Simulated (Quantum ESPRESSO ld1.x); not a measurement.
**Atomic calculation, with input and output: Bk⁺**

- system: Bk⁺ (Z = 97, 96 electrons) in the configuration [Rn] 5f9 7s1 (open shells shared over both j by 2j + 1).
- method: Dirac Kohn-Sham, PW91, spin-unpolarised, spherical densities, point nucleus (Quantum ESPRESSO ld1.x 7.5)

**Summary**

```
                       quantity                      value
                        outcome                  converged
                   total energy        −32231.3756 hartree
                 kinetic energy         40878.0782 hartree
        electron–nucleus energy        −84481.3980 hartree
                 Hartree energy         11903.5474 hartree
    exchange–correlation energy        −531.603289 hartree
radius at density 0.001 e/bohr³                  4.45 bohr
                 SCF iterations                         38
                       hardware  1 CPU thread, shared host
                      wall time                     0.98 s
```

**Input**
```
 &input
    atom='Bk',
    iswitch=1,
    rel=2,
    dft='PW91',
    config='[Rn] 5f9 7s1',
    rel_dist='average',
    verbosity='high',
    lsmall=.true.,
    prefix='ld1',
    max_out_wfc=37,
    file_charge='ld1.rho',
 /
```

**The program's output**
```
     Program LD1 v.7.5 starts

     --------------------------- All-electron run ----------------------------

     dirac relativistic calculation

     atomic number is 97.00
     dft =PW91   lsd =0 sic =0 latt =0  beta=0.20 tr2=1.0E-14
     Exchange-correlation= PW91
                           (   1   4   2   2   0   0   0)
     mesh =2149 r(mesh) = 100.41273 a.u. xmin = -8.00 dx = 0.00800
     1 Ry =  13.60569312 eV, c = 137.03599908

     n l j   nl                  e(Ry)          e(Ha)          e(eV)
     Spin orbit split results
     1 0 0.5 1S 1( 2.00)   -9703.682386658   -4851.841193329-132025.3247159
     2 0 0.5 2S 1( 2.00)   -1849.820786516    -924.910393258 -25168.0939539
     2 1 0.5 2P 1( 2.00)   -1785.920801259    -892.960400630 -24298.6903639
     2 1 1.5 2P 1( 4.00)   -1418.157414502    -709.078707251 -19295.0145818
     3 0 0.5 3S 1( 2.00)    -475.020356725    -237.510178363  -6462.9812008
     3 1 0.5 3P 1( 2.00)    -446.123556334    -223.061778167  -6069.8202024
     3 1 1.5 3P 1( 4.00)    -360.194625096    -180.097312548  -4900.6975336
     4 0 0.5 4S 1( 2.00)    -124.994771828     -62.497385914  -1700.6405075
     4 1 0.5 4P 1( 2.00)    -111.803038311     -55.901519156  -1521.1578295
     4 1 1.5 4P 1( 4.00)     -88.803887384     -44.401943692  -1208.2384399
     3 2 1.5 3D 1( 4.00)    -315.717839201    -157.858919600  -4295.5600336
     3 2 2.5 3D 1( 6.00)    -298.860293892    -149.430146946  -4066.2014453
     5 0 0.5 5S 1( 2.00)     -28.686778564     -14.343389282   -390.3035058
     5 1 0.5 5P 1( 2.00)     -23.371400158     -11.685700079   -317.9840984
     5 1 1.5 5P 1( 4.00)     -17.584921562      -8.792460781   -239.2550464
     4 2 1.5 4D 1( 4.00)     -68.209009140     -34.104504570   -928.0308466
     4 2 2.5 4D 1( 6.00)     -64.067868515     -32.033934258   -871.6877581
     6 0 0.5 6S 1( 2.00)      -4.466773240      -2.233386620    -60.7735460
     5 2 1.5 5D 1( 4.00)      -9.872684579      -4.936342289   -134.3247167
     5 2 2.5 5D 1( 6.00)      -9.013107199      -4.506553599   -122.6295706
     4 3 2.5 4F 1( 6.00)     -36.940293687     -18.470146844   -502.5982998
     4 3 3.5 4F 1( 8.00)     -35.813662135     -17.906831068   -487.2696966
     6 1 0.5 6P 1( 2.00)      -2.917772194      -1.458886097    -39.6983131
     6 1 1.5 6P 1( 4.00)      -2.025705614      -1.012852807    -27.5611289
     5 3 2.5 5F 1( 3.86)      -0.796063612      -0.398031806    -10.8309972
     5 3 3.5 5F 1( 5.14)      -0.688786074      -0.344393037     -9.3714119
     7 0 0.5 7S 1( 1.00)      -0.682770299      -0.341385150     -9.2895632
     Averaged results
     1 0     1S 1( 2.00)   -9703.682386658   -4851.841193329-132025.3247159
     2 0     2S 1( 2.00)   -1849.820786516    -924.910393258 -25168.0939539
     2 1     2P 1( 6.00)   -1540.745210088    -770.372605044 -20962.9065092
     3 0     3S 1( 2.00)    -475.020356725    -237.510178363  -6462.9812008
     3 1     3P 1( 6.00)    -388.837602175    -194.418801088  -5290.4050899
     4 0     4S 1( 2.00)    -124.994771828     -62.497385914  -1700.6405075
     4 1     4P 1( 6.00)     -96.470271026     -48.235135513  -1312.5449031
     3 2     3D 1(10.00)    -305.603312015    -152.801656008  -4157.9448807
     5 0     5S 1( 2.00)     -28.686778564     -14.343389282   -390.3035058
     5 1     5P 1( 6.00)     -19.513747760      -9.756873880   -265.4980637
     4 2     4D 1(10.00)     -65.724324765     -32.862162382   -894.2249935
     6 0     6S 1( 2.00)      -4.466773240      -2.233386620    -60.7735460
     5 2     5D 1(10.00)      -9.356938151      -4.678469075   -127.3076291
     4 3     4F 1(14.00)     -36.296504229     -18.148252114   -493.8390980
     6 1     6P 1( 6.00)      -2.323061141      -1.161530570    -31.6068570
     5 3     5F 1( 9.00)      -0.734762161      -0.367381081     -9.9969485
     7 0     7S 1( 1.00)      -0.682770299      -0.341385150     -9.2895632

     final scf error:  6.6E-15 reached in  38 iterations

     Etot =  -64462.751208 Ry,  -32231.375604 Ha, -877060.410793 eV

     Ekin =   81756.156458 Ry,   40878.078229 Ha, 1112349.175682 eV
     Encl = -168962.795924 Ry,  -84481.397962 Ha,-2298855.950543 eV
     Eh   =   23807.094837 Ry,   11903.547419 Ha,  323912.026509 eV
     Exc  =   -1063.206579 Ry,    -531.603290 Ha,  -14465.662441 eV

     normalization and overlap integrals

     s(1S/1S) =  1.000000  <r> =   0.0126  <r2> =    0.0002  r(max) =   0.0074
     LC norm =  0.85509986 + SC norm =  0.14490014 =  1.00000000
     s(1S/2S) = -0.000000
     s(1S/3S) = -0.000000
     s(1S/4S) =  0.000000
     s(1S/5S) = -0.000000
     s(1S/6S) = -0.000000
     s(1S/7S) = -0.000000
     s(2S/2S) =  1.000000  <r> =   0.0519  <r2> =    0.0033  r(max) =   0.0446
     LC norm =  0.96549563 + SC norm =  0.03450437 =  1.00000000
     s(2S/3S) = -0.000000
     s(2S/4S) = -0.000000
     s(2S/5S) =  0.000000
     s(2S/6S) =  0.000000
     s(2S/7S) =  0.000000
     s(2P/2P) =  1.000000  <r> =   0.0417  <r2> =    0.0022  r(max) =   0.0321
     LC norm =  0.96538143 + SC norm =  0.03461857 =  1.00000000
     s(2P/3P) =  0.000000
     s(2P/4P) =  0.000000
     s(2P/5P) =  0.000000
     s(2P/6P) =  0.000000
     s(2P/2P) =  1.000000  <r> =   0.0527  <r2> =    0.0034  r(max) =   0.0411
     LC norm =  0.97143059 + SC norm =  0.02856941 =  1.00000000
     s(2P/3P) =  0.000000
     s(2P/4P) =  0.000000
     s(2P/5P) =  0.000000
     s(2P/6P) =  0.000000
     s(3S/3S) =  1.000000  <r> =   0.1356  <r2> =    0.0212  r(max) =   0.1261
     LC norm =  0.98807169 + SC norm =  0.01192831 =  1.00000000
     s(3S/4S) =  0.000000
     s(3S/5S) =  0.000000
     s(3S/6S) =  0.000000
     s(3S/7S) =  0.000000
     s(3P/3P) =  1.000000  <r> =   0.1270  <r2> =    0.0190  r(max) =   0.1164
     LC norm =  0.98812270 + SC norm =  0.01187730 =  1.00000000
     s(3P/4P) =  0.000000
     s(3P/5P) =  0.000000
     s(3P/6P) =  0.000000
     s(3P/3P) =  1.000000  <r> =   0.1467  <r2> =    0.0250  r(max) =   0.1355
     LC norm =  0.98990899 + SC norm =  0.01009101 =  1.00000000
     s(3P/4P) =  0.000000
     s(3P/5P) =  0.000000
     s(3P/6P) =  0.000000
     s(4S/4S) =  1.000000  <r> =   0.2933  <r2> =    0.0973  r(max) =   0.2806
     LC norm =  0.99558187 + SC norm =  0.00441813 =  1.00000000
     s(4S/5S) =  0.000000
     s(4S/6S) =  0.000000
     s(4S/7S) =  0.000000
     s(4P/4P) =  1.000000  <r> =   0.2909  <r2> =    0.0965  r(max) =   0.2762
     LC norm =  0.99568916 + SC norm =  0.00431084 =  1.00000000
     s(4P/5P) =  0.000000
     s(4P/6P) =  0.000000
     s(4P/4P) =  1.000000  <r> =   0.3288  <r2> =    0.1228  r(max) =   0.3114
     LC norm =  0.99637595 + SC norm =  0.00362405 =  1.00000000
     s(4P/5P) =  0.000000
     s(4P/6P) =  0.000000
     s(3D/3D) =  1.000000  <r> =   0.1260  <r2> =    0.0186  r(max) =   0.1041
     LC norm =  0.99001324 + SC norm =  0.00998676 =  1.00000000
     s(3D/4D) =  0.000000
     s(3D/5D) =  0.000000
     s(3D/3D) =  1.000000  <r> =   0.1317  <r2> =    0.0202  r(max) =   0.1092
     LC norm =  0.99044277 + SC norm =  0.00955723 =  1.00000000
     s(3D/4D) = -0.000000
     s(3D/5D) = -0.000000
     s(5S/5S) =  1.000000  <r> =   0.6013  <r2> =    0.4044  r(max) =   0.5765
     LC norm =  0.99850439 + SC norm =  0.00149561 =  1.00000000
     s(5S/6S) =  0.000000
     s(5S/7S) =  0.000000
     s(5P/5P) =  1.000000  <r> =   0.6218  <r2> =    0.4344  r(max) =   0.5905
     LC norm =  0.99860741 + SC norm =  0.00139259 =  1.00000000
     s(5P/6P) =  0.000000
     s(5P/5P) =  1.000000  <r> =   0.7022  <r2> =    0.5536  r(max) =   0.6605
     LC norm =  0.99885897 + SC norm =  0.00114103 =  1.00000000
     s(5P/6P) =  0.000000
     s(4D/4D) =  1.000000  <r> =   0.3234  <r2> =    0.1205  r(max) =   0.2992
     LC norm =  0.99659058 + SC norm =  0.00340942 =  1.00000000
     s(4D/5D) =  0.000000
     s(4D/4D) =  1.000000  <r> =   0.3344  <r2> =    0.1286  r(max) =   0.3089
     LC norm =  0.99675121 + SC norm =  0.00324879 =  1.00000000
     s(4D/5D) = -0.000000
     s(6S/6S) =  1.000000  <r> =   1.3312  <r2> =    1.9824  r(max) =   1.2132
     LC norm =  0.99964123 + SC norm =  0.00035877 =  1.00000000
     s(6S/7S) =  0.000000
     s(5D/5D) =  1.000000  <r> =   0.7742  <r2> =    0.6810  r(max) =   0.7042
     LC norm =  0.99906856 + SC norm =  0.00093144 =  1.00000000
     s(5D/5D) =  1.000000  <r> =   0.8021  <r2> =    0.7311  r(max) =   0.7271
     LC norm =  0.99912410 + SC norm =  0.00087590 =  1.00000000
     s(4F/4F) =  1.000000  <r> =   0.3190  <r2> =    0.1186  r(max) =   0.2611
     LC norm =  0.99709305 + SC norm =  0.00290695 =  1.00000000
     s(4F/5F) =  0.000000
     s(4F/4F) =  1.000000  <r> =   0.3243  <r2> =    0.1224  r(max) =   0.2653
     LC norm =  0.99715919 + SC norm =  0.00284081 =  1.00000000
     s(4F/5F) = -0.000000
     s(6P/6P) =  1.000000  <r> =   1.4903  <r2> =    2.5033  r(max) =   1.3248
     LC norm =  0.99971649 + SC norm =  0.00028351 =  1.00000000
     s(6P/6P) =  1.000000  <r> =   1.7613  <r2> =    3.5057  r(max) =   1.5300
     LC norm =  0.99979925 + SC norm =  0.00020075 =  1.00000000
     s(5F/5F) =  1.000000  <r> =   1.2170  <r2> =    1.8544  r(max) =   0.8881
     LC norm =  0.99957090 + SC norm =  0.00042910 =  1.00000000
     s(5F/5F) =  1.000000  <r> =   1.2669  <r2> =    2.0317  r(max) =   0.9096
     LC norm =  0.99959577 + SC norm =  0.00040423 =  1.00000000
     s(7S/7S) =  1.000000  <r> =   3.6228  <r2> =   14.7627  r(max) =   3.1433
     LC norm =  0.99995473 + SC norm =  0.00004527 =  1.00000000

     LC charge = 95.14196928 + SC charge =  0.85803072 = 96.00000000

     ------------------------ End of All-electron run ------------------------
```

**Orbitals**

| orbital | occupation | energy (eV) | ⟨r⟩ (bohr) | outer maximum (bohr) |
| --- | --- | --- | --- | --- |
| 1s | 2 | −132025.3 | 0.01257 | 0.00740 |
| 2s | 2 | −25168.1 | 0.05193 | 0.0446 |
| 2p1/2 | 2 | −24298.7 | 0.04175 | 0.0321 |
| 2p3/2 | 4 | −19295.0 | 0.05270 | 0.0411 |
| 3s | 2 | −6463.0 | 0.1356 | 0.126 |
| 3p1/2 | 2 | −6069.8 | 0.1270 | 0.116 |
| 3p3/2 | 4 | −4900.7 | 0.1467 | 0.136 |
| 3d3/2 | 4 | −4295.6 | 0.1260 | 0.104 |
| 3d5/2 | 6 | −4066.2 | 0.1317 | 0.109 |
| 4s | 2 | −1700.6 | 0.2933 | 0.281 |
| 4p1/2 | 2 | −1521.2 | 0.2909 | 0.276 |
| 4p3/2 | 4 | −1208.2 | 0.3288 | 0.311 |
| 4d3/2 | 4 | −928.031 | 0.3234 | 0.299 |
| 4d5/2 | 6 | −871.688 | 0.3344 | 0.309 |
| 4f5/2 | 6 | −502.598 | 0.3190 | 0.261 |
| 4f7/2 | 8 | −487.270 | 0.3243 | 0.265 |
| 5s | 2 | −390.304 | 0.6013 | 0.577 |
| 5p1/2 | 2 | −317.984 | 0.6218 | 0.591 |
| 5p3/2 | 4 | −239.255 | 0.7022 | 0.660 |
| 5d3/2 | 4 | −134.325 | 0.7742 | 0.704 |
| 5d5/2 | 6 | −122.630 | 0.8021 | 0.727 |
| 6s | 2 | −60.774 | 1.331 | 1.21 |
| 6p1/2 | 2 | −39.698 | 1.490 | 1.32 |
| 6p3/2 | 4 | −27.561 | 1.761 | 1.53 |
| 5f5/2 | 3.857 | −10.831 | 1.217 | 0.888 |
| 5f7/2 | 5.143 | −9.371 | 1.267 | 0.910 |
| 7s | 1 | −9.290 | 3.623 | 3.14 |

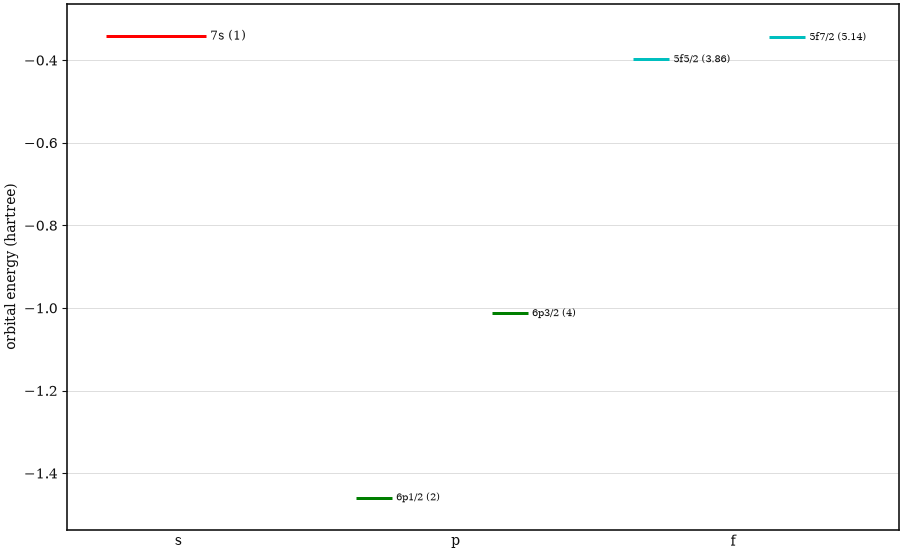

Fig. 1: The outer levels are drawn by angular momentum (occupations in brackets, the lower j at the left of each column). The highest occupied level is 7s at −0.341 hartree. From the top down the occupied levels run 7s (−0.341 hartree), 5f7/2 (−0.344 hartree), 5f5/2 (−0.398 hartree), 6p3/2 (−1.01 hartree), 6p1/2 (−1.46 hartree). Spin-orbit splittings: 5f 0.0536 hartree, 6p 0.446 hartree.

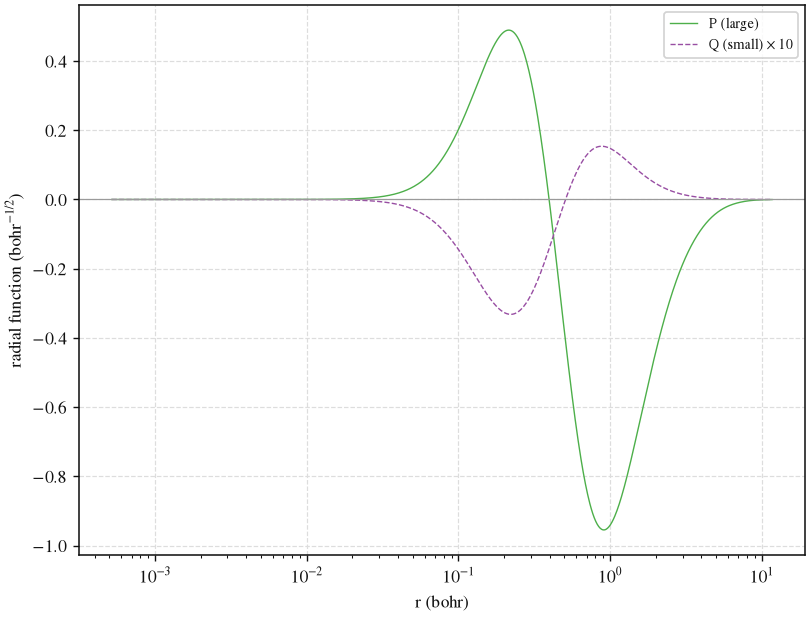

Fig. 2: The large and small radial components of one occupied spinor. It is 5f7/2. The spinor has κ = −4: the large component has l = 3 and 1 radial node (r = 0.396 bohr), the small one has l = 4. The small component carries 0.040 % of the norm; ⟨r⟩ = 1.27 bohr and the eigenvalue is −9.37 eV. The nodes of P give n − l − 1 and its extent picks the shell; Q has as many nodes as P for κ < 0 and one more for κ > 0.

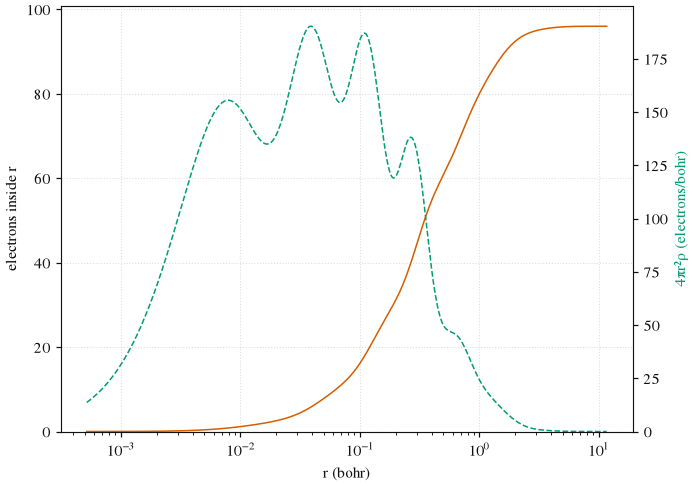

Fig. 3: The number of electrons inside radius r (solid) and the radial density 4πr²ρ (dashed). The count levels off at 96 electrons. Half of them lie within 0.329 bohr, 90 % within 1.34 bohr and 99 % within 3.07 bohr. The radial density has minima at 0.0167, 0.0687 and 0.193 bohr, where the count stands at 2.1, 10.9 and 30.3; these part the shells that the density resolves.
